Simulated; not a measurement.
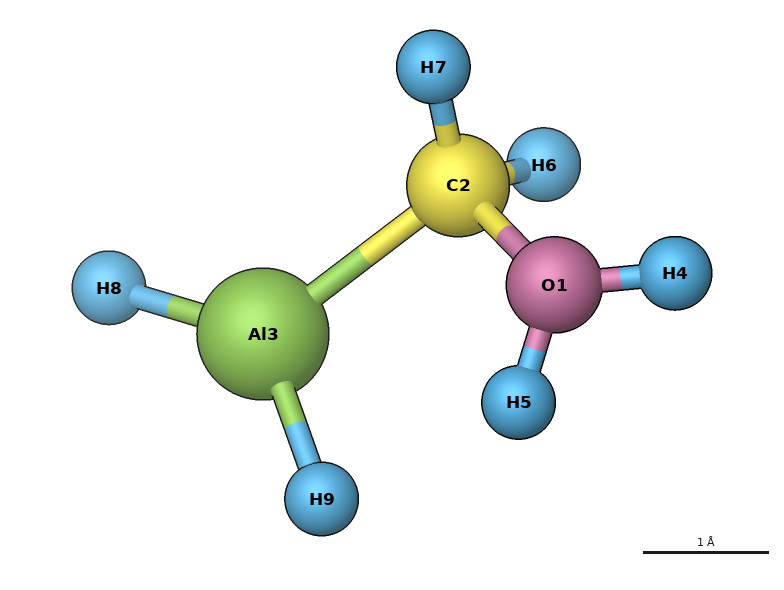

The view is orthographic, and the bar gives the scale. The species has charge +1 and is a spin singlet. Computed geometry: PBE0-D4/def2-TZVP optimisation. No frequency run is at hand to confirm it as a minimum.

Reconstruct the coordinates (Å) as seen: x to the right, y up, z towards the viewer, origin at the mean of the atomic positions.

```xyz
9
CH6AlO
O    0.99  -0.06   0.88
C    0.22   0.74  -0.15
Al  -1.35  -0.45  -0.58
H    1.96   0.03   0.88
H    0.70  -1.00   0.88
H    0.91   0.91  -0.98
H    0.02   1.69   0.34
H   -2.58  -0.08  -1.46
H   -0.87  -1.77   0.19
```

Run time: the PBE0-D4/def2-TZVP run behind this (9 atoms in its input) needed 20 s of wall time on 2 threads of Arm Neoverse V2. The host was shared, and the program was a development build.
